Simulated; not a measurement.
## Run report: ReB$_{3}$, single-point calculation

The run: single-point calculation of ReB$_{3}$ (8 atoms in the cell). Method and program: DFT PBE, scalar-relativistic, plane waves, PAW, no spin polarisation.

The structure was made by swapping elements on the sites of another compound; it need not be a known phase. It belongs to a series of runs on one base structure; here: the structure that the rattled ReO3 type (Pm-3m, No. 221) fell into. Figures and captions count atoms from 1; the log counts them from 0 in places.

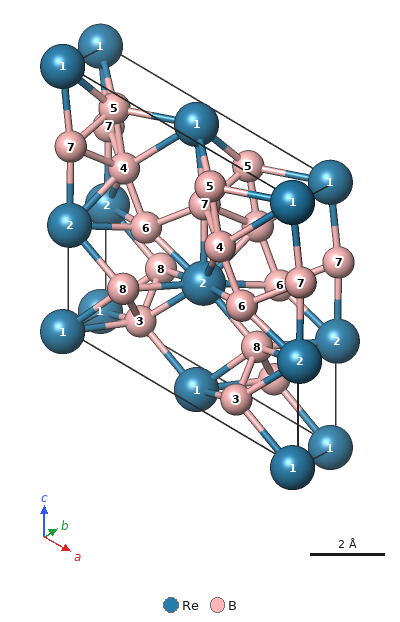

**Figure 1.** The input geometry (ball-and-stick view of the cell 2 times as large as that of the calculation, set on its symmetry axes, seen slightly off an axis; atoms are numbered from 1 in the order of the input).

Input
```yaml
crystal:
  lattice:
    - [3.7165989696, -1.4695138548, 0.0]
    - [3.7165989696, 1.4695138548, 0.0]
    - [-3.2586289478, 0.0, 6.585755936]
  atoms:
    - { symbol: Re, position: [0.0235801312, 0.0235801312, 0.0135001839] }
    - { symbol: Re, position: [0.9932039172, 0.9932039172, 0.59700206] }
    - { symbol: B, position: [0.2679495316, 0.2679495316, 0.8814487054] }
    - { symbol: B, position: [0.339185758, 0.339185758, 0.3416090797] }
    - { symbol: B, position: [0.3805037692, 0.3805037692, 0.1361778705] }
    - { symbol: B, position: [0.2439995514, 0.2439995514, 0.5156714598] }
    - { symbol: B, position: [0.9881674957, 0.9881674957, 0.2975020129] }
    - { symbol: B, position: [0.7600127718, 0.7600127718, 0.7170886279] }
basis:
  ecutwfc: 420
kpoints:
  mp_grid: { grid: [6, 6, 4] }
hamiltonian:
  xc: pbe
scf:
  occupations: { method: gaussian, width: 0.1 }
  lower_state_search: "off"
output:
  forces: true
  stress: true
  eigenvalues: true
```

Command:
```bash
dft run input.yaml --threads 1 --pin off --max-ram 2560MiB --backend cpu --events-out ev --progress --plain --runs-dir out
```

The program's output
```
Engine: dft, x86_64-unknown-linux-gnu
Pseudopotentials: kind: paw
Pseudopotential: Re, paw, valence charge 15, recommended cutoff 420 eV (normal), Re.paw
Pseudopotential: B, paw, valence charge 3, recommended cutoff 420 eV (normal), B.paw
Functional definition: PBE
  parameter kappa = 0.804
  parameter beta = 0.06672455060314922
  exchange = pbe_x(kappa = kappa, mu = beta*pi^2/3)
  correlation = pbe_c(beta = beta)
Crystal: 8 atoms, lattice volume = 71.937 Å³
Basis set: ecut = 420 eV, 1421 PW (Γ), exchange–correlation on 54×54×100 points (8 copies of the dense FFT grid, shifted against one another)
Bands: 32, of which v1, the nominal top of the filled ones, is band 24 counted from 1 (23 counted from 0)
Symmetry: 2 space group operations
Space group: Cm (ITA 8), of the structure as read, at distance tolerance 4.2e-5 Å
k-points: 47 of 144 (time reversal used)
Non-local potential: Re, projectors of the file, l = 0: 3, l = 1: 2, l = 2: 2, l = 3: 1
Non-local potential: B, projectors of the file, l = 0: 2, l = 1: 2, l = 2: 1
PAW form: soft (Blöchl's): semilocal exchange-correlation on the pseudo side does not see the compensation charge
PAW one-centre angular grid: Re, 590 points (default); XC on 64 Gauss nodes
PAW one-centre angular grid: B, 110 points (default); XC on 64 Gauss nodes
Initial density: superposition of atomic densities (neutral atoms: chi_scale 0, normalization atom), corrected by the library's trained network
Initial wavefunctions: pseudopotential atomic-orbital guess
Functional: x = pbe(κ = 0.804, μ = 0.2195149727645171), c = pbe(β = 0.06672455060314922)
SCF iter   1: F=—  HF=-22672.312802 eV  |F-HF|=—  |Δ(HF+E_count)|=         —  Δρ=1.03e-2  dr2=8.39e-2  ethr=1.77e-3  ⟨swp⟩=5.9  Hψ=6424  notcnv=0
preconditioner: auto → Kerker (q_TF=auto, 2.550 Å⁻¹)  [metal: Δε(μ)=0.021 eV  Ē_g=9.276 eV  σ=0.100 eV  W_gap=0.12  n_scr=20 (ndim 8)  ℏωp=24.8 eV  f_vac=0.000  D(μ)=2.50/eV (n_scr^D=20)]
SCF iter   2: F=—  HF=-22672.303158 eV  |F-HF|=—  |Δ(HF+E_count)|=   9.64e-3  Δρ=5.87e-3  dr2=3.30e-2  ethr=1.75e-4  ⟨swp⟩=1.0  Hψ=1880  notcnv=0  defer=4
SCF iter   3: F=—  HF=-22672.297510 eV  |F-HF|=—  |Δ(HF+E_count)|=   5.65e-3  Δρ=6.77e-4  dr2=8.19e-4  ethr=6.88e-5  ⟨swp⟩=2.4  Hψ=1999  notcnv=0  defer=4
SCF iter   4: F=—  HF=-22672.297417 eV  |F-HF|=—  |Δ(HF+E_count)|=   9.25e-5  Δρ=1.37e-4  dr2=3.73e-5  ethr=1.71e-6  ⟨swp⟩=2.1  Hψ=1899  notcnv=0  defer=4
SCF iter   5: F=—  HF=-22672.297413 eV  |F-HF|=—  |Δ(HF+E_count)|=   4.20e-6  Δρ=4.90e-5  dr2=4.05e-6  ethr=7.78e-8  ⟨swp⟩=2.6  Hψ=2094  notcnv=0  defer=4
SCF iter   6: F=—  HF=-22672.297413 eV  |F-HF|=—  |Δ(HF+E_count)|=   1.42e-7  Δρ=1.19e-5  dr2=1.24e-7  ethr=8.43e-9  ⟨swp⟩=2.3  Hψ=1906  notcnv=0  defer=4
SCF iter   7: F=-22672.297413 eV  HF=-22672.297413 eV  |F-HF|=3.27e-10  |Δ(HF+E_count)|=   4.29e-8  Δρ=2.26e-6  dr2=4.79e-9  ethr=2.08e-10  ⟨swp⟩=9.1  Hψ=6216  notcnv=0
SCF 1 converged in 7 iterations: F = -22672.297413 eV  dr2 = 4.79e-9
  greatest PAW one-centre occupation: 1.000 electrons in one spin orbital (limit 2), on the Re atom at site 1 (counted from 0), in its partial waves of l = 0
```

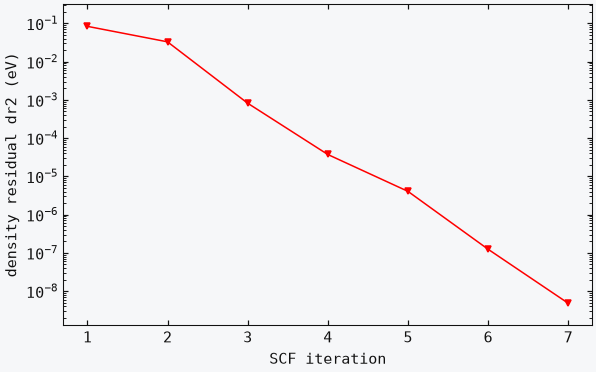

**Figure 2.** Convergence of the self-consistent field: density residual dr2 against the SCF iteration. The residual falls at every step.

```
SCF converged after 7 iterations
Free energy (F): -22672.297413 eV
Harris-Foulkes:  -22672.297413 eV  (|F-HF|=3.27e-10)
Internal energy: -22672.284264 eV  (E = F + TS)
E sigma→0 (E₀):  -22672.290838 eV
Entropy (-TS):   -0.013150 eV (-1.644 meV/atom)
Fermi energy:    16.047379 eV
--- Per-component energies (eV) ---
  E_band       = -242.141560
  E_kinetic    = 1379.176400
  E_local      = -2479.696657  (includes V_loc(G=0)·N_el)
  E_nonlocal   = 163.164655
  E_hartree    = 918.632570
  E_xc         = -1002.933716
  E_vxc        = -839.967653  (∫ρ·V_xc dr)
  E_paw        = -17789.074188  (= ΣΔE_a)
  E_vpaw       = -302.082375  (= ΣTr[D̂ρ^β])
  E_aug_tail   = -0.000165  (compensation charges beyond the density's cutoff)
  E_ewald      = -3861.553163
  E_smearing   = -0.013150  (= −TS)
  E_closure    = 0.000000  (closes the sum)
  Σ components = -22672.297413   (vs F -22672.297413, Δ=0.00e0)
--- Forces (eV/Å), atoms counted from 1 ---
  atom   1  Re     0.02551873     0.00000000    -0.00611944
  atom   2  Re    -0.02176037     0.00000000    -0.00206050
  atom   3  B     -0.00729018     0.00000000    -0.00524113
  atom   4  B      0.00309765     0.00000000     0.00027717
  atom   5  B      0.00930173     0.00000000     0.00893251
  atom   6  B     -0.00368520     0.00000000     0.00404922
  atom   7  B      0.00184426     0.00000000     0.00076104
  atom   8  B     -0.00707913     0.00000000    -0.00060318
  max |Σ_I F_I| component: 5.25e-5 eV/Å
--- Stress (GPa, compression-positive) ---
       -0.056231       0.000000      -0.103084
        0.000000      -0.024699       0.000000
       -0.103084       0.000000      -0.042823
  P = ⅓ Tr σ = -0.0413 GPa (-0.413 kbar)
--- Band table (eV; the first three rows and the last of 47) ---
  k-point 0: bands = ["-64.2532", "-64.0950", "-26.3474", "-26.2673", "-26.1313", "-26.0818", "-26.0419", "-25.7198", "1.2915", "3.9266", "4.6167", "8.5163", "9.1250", "10.3562", "10.8124", "10.9019", "11.2179", "11.4954", "12.3248", "12.5113", "13.3111", "14.3088", "15.0427", "15.6819", "17.1043", "18.7093", "19.0046", "19.8668", "20.4236", "21.1889", "21.7505", "21.7837"]
  k-point 1: bands = ["-64.2532", "-64.0950", "-26.3470", "-26.2671", "-26.1312", "-26.0825", "-26.0419", "-25.7198", "1.4604", "3.1572", "5.5081", "8.0976", "8.9620", "10.1282", "10.7403", "11.0224", "11.5141", "11.5543", "12.3213", "12.7863", "13.7183", "14.2027", "14.9470", "15.3482", "17.6302", "18.1883", "19.1978", "19.7990", "20.2784", "21.0445", "21.4786", "21.5474"]
  k-point 2: bands = ["-64.2532", "-64.0950", "-26.3466", "-26.2669", "-26.1311", "-26.0832", "-26.0419", "-25.7198", "1.7372", "2.5876", "6.3576", "7.3481", "8.9992", "9.8587", "10.6346", "11.1417", "11.6249", "11.8119", "12.2999", "13.0586", "14.1318", "14.1478", "14.8689", "15.0498", "17.6217", "18.2046", "19.3089", "19.7408", "20.1121", "20.6725", "21.2272", "21.7082"]
  k-point 46: bands = ["-64.2530", "-64.0947", "-26.3537", "-26.2834", "-26.1523", "-26.0832", "-26.0450", "-25.7221", "2.8616", "4.2749", "5.0532", "6.5552", "8.3024", "9.0559", "10.7375", "10.9471", "11.9836", "12.3604", "13.3271", "13.4068", "13.9500", "14.0514", "14.4236", "15.3714", "16.8806", "17.0517", "17.8443", "18.0990", "19.5937", "20.7041", "21.3420", "22.3063"]
```

Summary

| quantity | value |
| --- | --- |
| outcome | converged |
| space group (tolerance 0.01 Å) | Cm (8) |
| electrons treated | 48 |
| free energy | −22672.2974 eV |
| Fermi energy | 16.047 eV |
| gap on the k-point mesh | none (metallic) |
| pressure | −0.04 GPa |
| largest force (length of the vector) | 0.026 eV/Å |
| hardware | 1 thread of Intel Xeon (Granite Rapids), 192 GiB of memory available, shared host |
| wall time | 4.2 s |
| peak memory | 0.4 GiB |

Spin–orbit coupling is left out, which matters for Re.
